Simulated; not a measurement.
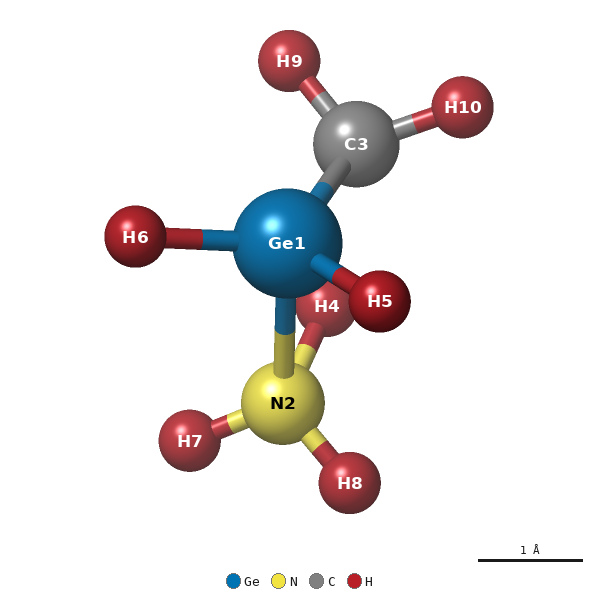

The view is orthographic, and the bar gives the scale. Computed geometry: PBE0-D4/def2-TZVP saddle-point search.

Reconstruct the coordinates (Å) as seen: x to the right, y up, z towards the viewer, origin at the mean of the atomic positions.

```xyz
10
CH7GeN
Ge  -0.18   0.28   0.91
N   -0.22  -1.26  -0.40
C    0.49   1.24  -0.57
H    0.20  -0.32  -1.02
H    0.71  -0.28   2.04
H   -1.65   0.35   1.38
H   -1.12  -1.62  -0.70
H    0.42  -2.03  -0.27
H   -0.16   2.04  -0.92
H    1.51   1.60  -0.45
```

Run time: a run of the calculation behind this (10 atoms in its input) needed 6.2 s on 4 threads of Arm Neoverse V1. The host was shared with other jobs. The program was a development build.
